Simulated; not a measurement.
The calculation's input:

```
basis:
  gaussian: {orbitals: def2-SVPD}
crystal:
  periodic: [false, false, false]
  atoms:
    - {symbol: B, position_ang: [1.309066, 0.370621, 0.353588]}
    - {symbol: F, position_ang: [-0.115571, 3.013597, -1.938417]}
    - {symbol: F, position_ang: [-1.742790, 1.057808, -1.773223]}
    - {symbol: O, position_ang: [0.872604, 0.847800, 1.563424]}
    - {symbol: O, position_ang: [2.347056, -0.497920, 0.309928]}
    - {symbol: O, position_ang: [0.676641, 0.790254, -0.784083]}
    - {symbol: O, position_ang: [-1.131739, 2.396847, 0.440812]}
    - {symbol: Si, position_ang: [-0.588349, 1.826396, -0.975842]}
    - {symbol: H, position_ang: [1.375927, 0.497597, 2.305644]}
    - {symbol: H, position_ang: [2.561358, -0.760361, -0.591244]}
    - {symbol: H, position_ang: [-0.632013, 2.054950, 1.199731]}
hamiltonian: {xc: {name: PBE0}}
output: {forces: true, orbitals: {seedname: orbitals}}
```

Command:

```sh
dft run input.yaml --threads 2 --pin off --max-ram 6090MiB --events-out events.jsonl --progress --plain --runs-dir runs
```

Geometry: PBE0-D4/def2-SVP.

Computed with an electronic-structure code, isolated molecule in a Gaussian basis; Kohn-Sham density functional theory, functional PBE0.

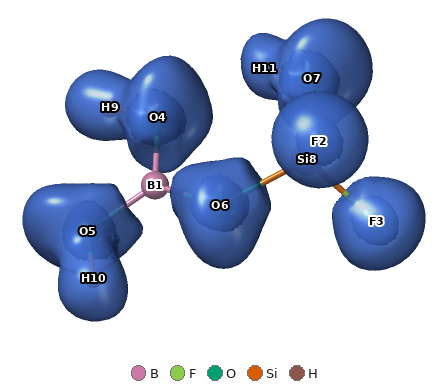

BF2H3O4Si. Isosurface of the ELF at 0.75 (blue), seen at a tilt. Core shells and regions of very low density are left out.

What do the ELF domains correspond to?

At this value the surface marks out one region on O in which the atom's valence shell and bonds are merged, two regions wrapped around F (its lone pairs, merged into a ring or cap) and three joined regions spread over several atoms (H, O), in which their bonds and any lone pairs are merged.

Values along some short contacts:
B–O (1.35 Å): the ELF peaks at about 0.90 between the atoms (a short, strongly polar bond). Si–F (1.60 Å): the ELF peaks at about 0.85 in the valence shell of F, 0.6 Å from its nucleus, and is about 0.45 at the midpoint.

Run time: the run behind this (11 atoms in its input) needed 7.8 s of wall time on 2 threads of virtual AMD Turin (Zen 5). The host was shared, and the program was a development build.
